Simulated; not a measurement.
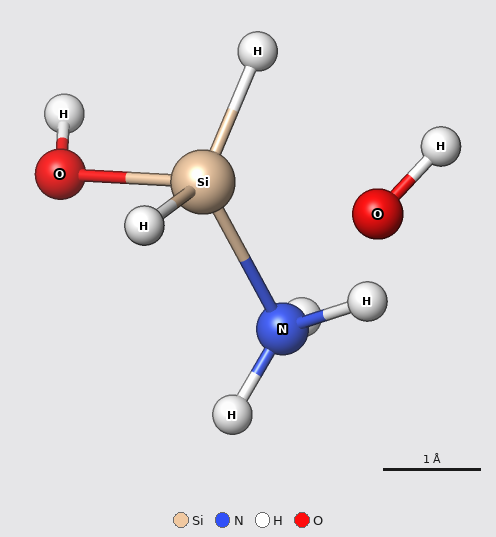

Figure 1. The structure as given in the input (ball-and-stick view, seen at a tilt). Bond lengths as drawn: H–N 1.03 to 1.22 Å, H–O 0.97 to 0.98 Å, H–Si 1.49 to 1.51 Å, N–Si 1.94 Å and O–Si 1.73 Å.

**Run report: SiNH7O2, molecular dynamics (part 1 of 3)**

SiNH7O2, computed with RKS BLYP/def2-SVP.

It belongs to a series of runs on one base structure; here: dynamics from the highest image of the converged band.

**The input**
```yaml
crystal:
  periodic: [false, false, false]
  atoms:
    - { symbol: Si, position_ang: [0.099484, -0.144986, 0.044006] }
    - { symbol: "N", position_ang: [0.090625, -0.130759, 1.98145] }
    - { symbol: H, position_ang: [-0.838129, -0.161142, 2.425253] }
    - { symbol: H, position_ang: [0.612005, 0.654689, 2.398186] }
    - { symbol: H, position_ang: [1.424809, 0.32505, -0.44336] }
    - { symbol: O, position_ang: [-0.75906, 1.32355, -0.245699] }
    - { symbol: H, position_ang: [-1.715587, 1.191609, -0.378008] }
    - { symbol: H, position_ang: [-0.892107, -1.0979, -0.587031] }
    - { symbol: O, position_ang: [1.069132, -1.814552, 0.68281] }
    - { symbol: H, position_ang: [0.556137, -2.629916, 0.515523] }
    - { symbol: H, position_ang: [0.672693, -1.185343, 1.774868] }
basis:
  gaussian: { orbitals: def2-SVP }
hamiltonian:
  xc: blyp
md:
  timestep: 0.5
  n_steps: 200
  ensemble: nve
  temperature: 100.0
  initial_velocities: maxwell_boltzmann
  seed: 6804
```

Launch command:
```bash
dft run input.yaml --threads 2 --pin off --max-ram 3072MiB --backend cpu --events-out ev --progress --plain --runs-dir out
```

**Output**
```
Engine: dft, aarch64-unknown-linux-gnu
Functional definition: BLYP
  parameter beta = 0.0042
  parameter a = 0.04918
  parameter b = 0.132
  parameter c = 0.2533
  parameter d = 0.349
  exchange = b88_x(beta = beta)
  correlation = lyp_c(a = a, b = b, c = c, d = d)
1060 factors; their error is unknown
mean field evaluation 1: about -13552.6201 eV, gradient 9.2e1 eV
mean field evaluation 2: about -13487.8438 eV, gradient 1.9e2 eV
mean field evaluation 4: about -13567.2423 eV, gradient 2.0e1 eV
mean field evaluation 8: about -13568.0452 eV, gradient 3.0e-1 eV
mean field evaluation 16: about -13567.9877 eV, gradient 1.4e-3 eV
mean field -13567.98766650 eV, -498.6143500316 hartree, gradient 6.6e-5 eV, S^2 0.000000; 0 other end points of the search recorded, 0 dependent functions left out
the calculation of the forces begins
reference -13567.98799897 eV, -498.6143622497 hartree; 22, 22 occupied and 73, 73 virtual orbitals, 1060 factors
md step     0: t =     0.00 fs  T =   100.0 K  F+E_penalty+E_count = -13567.98766650 eV  E_kin = 0.116334 eV  conserved = -13567.87133250 eV  (28 SCF iters)
these checks for a lower state are left out or cut short: starts, cluster_reference, orbital_swaps, neighbouring_geometries, increment
1060 factors; their error is unknown
mean field -13567.98543728 eV, -498.6142681090 hartree, gradient 1.2e-5 eV, S^2 0.000000; 0 other end points of the search recorded, 0 dependent functions left out
the calculation of the forces begins
reference -13567.98576979 eV, -498.6142803286 hartree; 22, 22 occupied and 73, 73 virtual orbitals, 1060 factors
md step     1: t =     0.50 fs  T =    98.1 K  F+E_penalty+E_count = -13567.98543728 eV  E_kin = 0.114149 eV  conserved = -13567.87128792 eV  (31 SCF iters)
[... from here on the SCF iterations and repeated set-up lines of each step are left out, up to the last step ...]
md step     2: t =     1.00 fs  T =    93.1 K  F+E_penalty+E_count = -13567.97943775 eV  E_kin = 0.108259 eV  conserved = -13567.87117898 eV  (32 SCF iters)
md step     3: t =     1.50 fs  T =    86.2 K  F+E_penalty+E_count = -13567.97135122 eV  E_kin = 0.100305 eV  conserved = -13567.87104667 eV  (32 SCF iters)
md step     4: t =     2.00 fs  T =    79.3 K  F+E_penalty+E_count = -13567.96322452 eV  E_kin = 0.092283 eV  conserved = -13567.87094134 eV  (32 SCF iters)
md step     5: t =     2.50 fs  T =    73.8 K  F+E_penalty+E_count = -13567.95669690 eV  E_kin = 0.085798 eV  conserved = -13567.87089888 eV  (32 SCF iters)
md step     6: t =     3.00 fs  T =    70.1 K  F+E_penalty+E_count = -13567.95243897 eV  E_kin = 0.081512 eV  conserved = -13567.87092687 eV  (32 SCF iters)
md step     7: t =     3.50 fs  T =    67.9 K  F+E_penalty+E_count = -13567.95003610 eV  E_kin = 0.079034 eV  conserved = -13567.87100168 eV  (32 SCF iters)
md step     8: t =     4.00 fs  T =    66.4 K  F+E_penalty+E_count = -13567.94834582 eV  E_kin = 0.077263 eV  conserved = -13567.87108235 eV  (32 SCF iters)
md step     9: t =     4.50 fs  T =    64.5 K  F+E_penalty+E_count = -13567.94612948 eV  E_kin = 0.075000 eV  conserved = -13567.87112945 eV  (32 SCF iters)
md step    10: t =     5.00 fs  T =    61.5 K  F+E_penalty+E_count = -13567.94266685 eV  E_kin = 0.071546 eV  conserved = -13567.87112062 eV  (31 SCF iters)
md step    11: t =     5.50 fs  T =    57.6 K  F+E_penalty+E_count = -13567.93810752 eV  E_kin = 0.067049 eV  conserved = -13567.87105805 eV  (32 SCF iters)
md step    12: t =     6.00 fs  T =    53.7 K  F+E_penalty+E_count = -13567.93343599 eV  E_kin = 0.062468 eV  conserved = -13567.87096758 eV  (32 SCF iters)
md step    13: t =     6.50 fs  T =    50.9 K  F+E_penalty+E_count = -13567.93006501 eV  E_kin = 0.059175 eV  conserved = -13567.87088964 eV  (31 SCF iters)
md step    14: t =     7.00 fs  T =    50.1 K  F+E_penalty+E_count = -13567.92920386 eV  E_kin = 0.058341 eV  conserved = -13567.87086320 eV  (32 SCF iters)
md step    15: t =     7.50 fs  T =    51.9 K  F+E_penalty+E_count = -13567.93125532 eV  E_kin = 0.060348 eV  conserved = -13567.87090770 eV  (32 SCF iters)
md step    16: t =     8.00 fs  T =    55.4 K  F+E_penalty+E_count = -13567.93551827 eV  E_kin = 0.064506 eV  conserved = -13567.87101228 eV  (31 SCF iters)
md step    17: t =     8.50 fs  T =    59.5 K  F+E_penalty+E_count = -13567.94035996 eV  E_kin = 0.069221 eV  conserved = -13567.87113850 eV  (29 SCF iters)
md step    18: t =     9.00 fs  T =    62.4 K  F+E_penalty+E_count = -13567.94381028 eV  E_kin = 0.072572 eV  conserved = -13567.87123784 eV  (31 SCF iters)
md step    19: t =     9.50 fs  T =    62.8 K  F+E_penalty+E_count = -13567.94432491 eV  E_kin = 0.073054 eV  conserved = -13567.87127050 eV  (32 SCF iters)
md step    20: t =    10.00 fs  T =    60.3 K  F+E_penalty+E_count = -13567.94140186 eV  E_kin = 0.070179 eV  conserved = -13567.87122271 eV  (32 SCF iters)
md step    21: t =    10.50 fs  T =    55.6 K  F+E_penalty+E_count = -13567.93579363 eV  E_kin = 0.064681 eV  conserved = -13567.87111245 eV  (31 SCF iters)
md step    22: t =    11.00 fs  T =    50.1 K  F+E_penalty+E_count = -13567.92922466 eV  E_kin = 0.058242 eV  conserved = -13567.87098290 eV  (32 SCF iters)
md step    23: t =    11.50 fs  T =    45.4 K  F+E_penalty+E_count = -13567.92371753 eV  E_kin = 0.052833 eV  conserved = -13567.87088491 eV  (32 SCF iters)
md step    24: t =    12.00 fs  T =    42.9 K  F+E_penalty+E_count = -13567.92080317 eV  E_kin = 0.049949 eV  conserved = -13567.87085461 eV  (32 SCF iters)
md step    25: t =    12.50 fs  T =    43.0 K  F+E_penalty+E_count = -13567.92096067 eV  E_kin = 0.050064 eV  conserved = -13567.87089706 eV  (31 SCF iters)
md step    26: t =    13.00 fs  T =    45.2 K  F+E_penalty+E_count = -13567.92353556 eV  E_kin = 0.052550 eV  conserved = -13567.87098544 eV  (32 SCF iters)
md step    27: t =    13.50 fs  T =    48.2 K  F+E_penalty+E_count = -13567.92715063 eV  E_kin = 0.056075 eV  conserved = -13567.87107562 eV  (32 SCF iters)
md step    28: t =    14.00 fs  T =    50.9 K  F+E_penalty+E_count = -13567.93039010 eV  E_kin = 0.059263 eV  conserved = -13567.87112661 eV  (32 SCF iters)
md step    29: t =    14.50 fs  T =    52.7 K  F+E_penalty+E_count = -13567.93244191 eV  E_kin = 0.061325 eV  conserved = -13567.87111651 eV  (32 SCF iters)
md step    30: t =    15.00 fs  T =    53.6 K  F+E_penalty+E_count = -13567.93344626 eV  E_kin = 0.062397 eV  conserved = -13567.87104904 eV  (32 SCF iters)
md step    31: t =    15.50 fs  T =    54.6 K  F+E_penalty+E_count = -13567.93444117 eV  E_kin = 0.063490 eV  conserved = -13567.87095116 eV  (32 SCF iters)
md step    32: t =    16.00 fs  T =    56.8 K  F+E_penalty+E_count = -13567.93694170 eV  E_kin = 0.066079 eV  conserved = -13567.87086316 eV  (32 SCF iters)
md step    33: t =    16.50 fs  T =    61.4 K  F+E_penalty+E_count = -13567.94231061 eV  E_kin = 0.071487 eV  conserved = -13567.87082344 eV  (32 SCF iters)
md step    34: t =    17.00 fs  T =    69.0 K  F+E_penalty+E_count = -13567.95116233 eV  E_kin = 0.080310 eV  conserved = -13567.87085233 eV  (31 SCF iters)
md step    35: t =    17.50 fs  T =    79.2 K  F+E_penalty+E_count = -13567.96305093 eV  E_kin = 0.092109 eV  conserved = -13567.87094240 eV  (32 SCF iters)
md step    36: t =    18.00 fs  T =    90.7 K  F+E_penalty+E_count = -13567.97658973 eV  E_kin = 0.105529 eV  conserved = -13567.87106107 eV  (29 SCF iters)
md step    37: t =    18.50 fs  T =   102.1 K  F+E_penalty+E_count = -13567.98996148 eV  E_kin = 0.118798 eV  conserved = -13567.87116391 eV  (31 SCF iters)
md step    38: t =    19.00 fs  T =   112.1 K  F+E_penalty+E_count = -13568.00160687 eV  E_kin = 0.130392 eV  conserved = -13567.87121457 eV  (32 SCF iters)
md step    39: t =    19.50 fs  T =   120.0 K  F+E_penalty+E_count = -13568.01079984 eV  E_kin = 0.139602 eV  conserved = -13567.87119759 eV  (31 SCF iters)
md step    40: t =    20.00 fs  T =   126.2 K  F+E_penalty+E_count = -13568.01788343 eV  E_kin = 0.146757 eV  conserved = -13567.87112684 eV  (30 SCF iters)
md step    41: t =    20.50 fs  T =   131.5 K  F+E_penalty+E_count = -13568.02405844 eV  E_kin = 0.153018 eV  conserved = -13567.87104014 eV  (31 SCF iters)
md step    42: t =    21.00 fs  T =   137.4 K  F+E_penalty+E_count = -13568.03079927 eV  E_kin = 0.159815 eV  conserved = -13567.87098426 eV  (30 SCF iters)
md step    43: t =    21.50 fs  T =   144.5 K  F+E_penalty+E_count = -13568.03913412 eV  E_kin = 0.168141 eV  conserved = -13567.87099316 eV  (30 SCF iters)
md step    44: t =    22.00 fs  T =   153.1 K  F+E_penalty+E_count = -13568.04912455 eV  E_kin = 0.178055 eV  conserved = -13567.87106979 eV  (31 SCF iters)
md step    45: t =    22.50 fs  T =   162.2 K  F+E_penalty+E_count = -13568.05982406 eV  E_kin = 0.188644 eV  conserved = -13567.87117999 eV  (30 SCF iters)
md step    46: t =    23.00 fs  T =   170.6 K  F+E_penalty+E_count = -13568.06978451 eV  E_kin = 0.198517 eV  conserved = -13567.87126774 eV  (31 SCF iters)
md step    47: t =    23.50 fs  T =   177.6 K  F+E_penalty+E_count = -13568.07789355 eV  E_kin = 0.206612 eV  conserved = -13567.87128140 eV  (31 SCF iters)
md step    48: t =    24.00 fs  T =   183.0 K  F+E_penalty+E_count = -13568.08414244 eV  E_kin = 0.212942 eV  conserved = -13567.87120022 eV  (30 SCF iters)
md step    49: t =    24.50 fs  T =   188.1 K  F+E_penalty+E_count = -13568.08991432 eV  E_kin = 0.218863 eV  conserved = -13567.87105115 eV  (30 SCF iters)
md step    50: t =    25.00 fs  T =   194.8 K  F+E_penalty+E_count = -13568.09755865 eV  E_kin = 0.226656 eV  conserved = -13567.87090236 eV  (29 SCF iters)
md step    51: t =    25.50 fs  T =   205.0 K  F+E_penalty+E_count = -13568.10935482 eV  E_kin = 0.238521 eV  conserved = -13567.87083368 eV  (29 SCF iters)
md step    52: t =    26.00 fs  T =   219.6 K  F+E_penalty+E_count = -13568.12631979 eV  E_kin = 0.255425 eV  conserved = -13567.87089463 eV  (30 SCF iters)
md step    53: t =    26.50 fs  T =   237.6 K  F+E_penalty+E_count = -13568.14747592 eV  E_kin = 0.276399 eV  conserved = -13567.87107684 eV  (30 SCF iters)
md step    54: t =    27.00 fs  T =   256.7 K  F+E_penalty+E_count = -13568.16998545 eV  E_kin = 0.298667 eV  conserved = -13567.87131801 eV  (30 SCF iters)
md step    55: t =    27.50 fs  T =   273.8 K  F+E_penalty+E_count = -13568.19009572 eV  E_kin = 0.318562 eV  conserved = -13567.87153356 eV  (30 SCF iters)
md step    56: t =    28.00 fs  T =   286.1 K  F+E_penalty+E_count = -13568.20443993 eV  E_kin = 0.332788 eV  conserved = -13567.87165176 eV  (29 SCF iters)
md step    57: t =    28.50 fs  T =   291.8 K  F+E_penalty+E_count = -13568.21115682 eV  E_kin = 0.339520 eV  conserved = -13567.87163654 eV  (30 SCF iters)
md step    58: t =    29.00 fs  T =   291.4 K  F+E_penalty+E_count = -13568.21047091 eV  E_kin = 0.338978 eV  conserved = -13567.87149278 eV  (30 SCF iters)
md step    59: t =    29.50 fs  T =   286.6 K  F+E_penalty+E_count = -13568.20463078 eV  E_kin = 0.333370 eV  conserved = -13567.87126048 eV  (30 SCF iters)
md step    60: t =    30.00 fs  T =   280.5 K  F+E_penalty+E_count = -13568.19728410 eV  E_kin = 0.326281 eV  conserved = -13567.87100354 eV  (29 SCF iters)
md step    61: t =    30.50 fs  T =   276.5 K  F+E_penalty+E_count = -13568.19246755 eV  E_kin = 0.321673 eV  conserved = -13567.87079471 eV  (30 SCF iters)
md step    62: t =    31.00 fs  T =   277.4 K  F+E_penalty+E_count = -13568.19345645 eV  E_kin = 0.322759 eV  conserved = -13567.87069770 eV  (30 SCF iters)
md step    63: t =    31.50 fs  T =   284.5 K  F+E_penalty+E_count = -13568.20176683 eV  E_kin = 0.331018 eV  conserved = -13567.87074900 eV  (30 SCF iters)
md step    64: t =    32.00 fs  T =   297.1 K  F+E_penalty+E_count = -13568.21659616 eV  E_kin = 0.345650 eV  conserved = -13567.87094609 eV  (30 SCF iters)
md step    65: t =    32.50 fs  T =   312.6 K  F+E_penalty+E_count = -13568.23489144 eV  E_kin = 0.363647 eV  conserved = -13567.87124435 eV  (30 SCF iters)
md step    66: t =    33.00 fs  T =   327.1 K  F+E_penalty+E_count = -13568.25209457 eV  E_kin = 0.380535 eV  conserved = -13567.87156005 eV  (30 SCF iters)
md step    67: t =    33.50 fs  T =   336.7 K  F+E_penalty+E_count = -13568.26350271 eV  E_kin = 0.391723 eV  conserved = -13567.87177954 eV  (30 SCF iters)
md step    68: t =    34.00 fs  T =   338.9 K  F+E_penalty+E_count = -13568.26606279 eV  E_kin = 0.394278 eV  conserved = -13567.87178527 eV  (29 SCF iters)
md step    69: t =    34.50 fs  T =   334.1 K  F+E_penalty+E_count = -13568.26014338 eV  E_kin = 0.388631 eV  conserved = -13567.87151229 eV  (29 SCF iters)
md step    70: t =    35.00 fs  T =   326.1 K  F+E_penalty+E_count = -13568.25036863 eV  E_kin = 0.379338 eV  conserved = -13567.87103067 eV  (29 SCF iters)
md step    71: t =    35.50 fs  T =   321.3 K  F+E_penalty+E_count = -13568.24437332 eV  E_kin = 0.373801 eV  conserved = -13567.87057274 eV  (31 SCF iters)
md step    72: t =    36.00 fs  T =   325.6 K  F+E_penalty+E_count = -13568.24923043 eV  E_kin = 0.378815 eV  conserved = -13567.87041541 eV  (31 SCF iters)
md step    73: t =    36.50 fs  T =   341.0 K  F+E_penalty+E_count = -13568.26733343 eV  E_kin = 0.396661 eV  conserved = -13567.87067257 eV  (31 SCF iters)
md step    74: t =    37.00 fs  T =   364.1 K  F+E_penalty+E_count = -13568.29473137 eV  E_kin = 0.423536 eV  conserved = -13567.87119549 eV  (30 SCF iters)
md step    75: t =    37.50 fs  T =   388.2 K  F+E_penalty+E_count = -13568.32333009 eV  E_kin = 0.451636 eV  conserved = -13567.87169425 eV  (30 SCF iters)
md step    76: t =    38.00 fs  T =   406.8 K  F+E_penalty+E_count = -13568.34523594 eV  E_kin = 0.473290 eV  conserved = -13567.87194579 eV  (29 SCF iters)
md step    77: t =    38.50 fs  T =   416.3 K  F+E_penalty+E_count = -13568.35622791 eV  E_kin = 0.484334 eV  conserved = -13567.87189421 eV  (30 SCF iters)
md step    78: t =    39.00 fs  T =   417.0 K  F+E_penalty+E_count = -13568.35677772 eV  E_kin = 0.485162 eV  conserved = -13567.87161582 eV  (31 SCF iters)
md step    79: t =    39.50 fs  T =   412.4 K  F+E_penalty+E_count = -13568.35100182 eV  E_kin = 0.479763 eV  conserved = -13567.87123854 eV  (31 SCF iters)
md step    80: t =    40.00 fs  T =   407.3 K  F+E_penalty+E_count = -13568.34469688 eV  E_kin = 0.473810 eV  conserved = -13567.87088731 eV  (31 SCF iters)
md step    81: t =    40.50 fs  T =   406.3 K  F+E_penalty+E_count = -13568.34334222 eV  E_kin = 0.472683 eV  conserved = -13567.87065948 eV  (31 SCF iters)
md step    82: t =    41.00 fs  T =   412.5 K  F+E_penalty+E_count = -13568.35050764 eV  E_kin = 0.479892 eV  conserved = -13567.87061534 eV  (30 SCF iters)
md step    83: t =    41.50 fs  T =   426.4 K  F+E_penalty+E_count = -13568.36686475 eV  E_kin = 0.496092 eV  conserved = -13567.87077287 eV  (30 SCF iters)
md step    84: t =    42.00 fs  T =   446.0 K  F+E_penalty+E_count = -13568.38992393 eV  E_kin = 0.518825 eV  conserved = -13567.87109907 eV  (31 SCF iters)
md step    85: t =    42.50 fs  T =   466.8 K  F+E_penalty+E_count = -13568.41459549 eV  E_kin = 0.543086 eV  conserved = -13567.87150915 eV  (29 SCF iters)
md step    86: t =    43.00 fs  T =   483.7 K  F+E_penalty+E_count = -13568.43459591 eV  E_kin = 0.562727 eV  conserved = -13567.87186859 eV  (29 SCF iters)
md step    87: t =    43.50 fs  T =   492.2 K  F+E_penalty+E_count = -13568.44461013 eV  E_kin = 0.572595 eV  conserved = -13567.87201513 eV  (29 SCF iters)
md step    88: t =    44.00 fs  T =   490.8 K  F+E_penalty+E_count = -13568.44279092 eV  E_kin = 0.570967 eV  conserved = -13567.87182354 eV  (29 SCF iters)
md step    89: t =    44.50 fs  T =   482.4 K  F+E_penalty+E_count = -13568.43254067 eV  E_kin = 0.561227 eV  conserved = -13567.87131411 eV  (30 SCF iters)
```

The BLYP/def2-SVP dynamics run behind this (11 atoms in its input) took 4.7 min on 2 threads of Arm Neoverse V2, with a peak memory of 0.12 GiB. The host was shared, so the time is rough. The program was a development build.
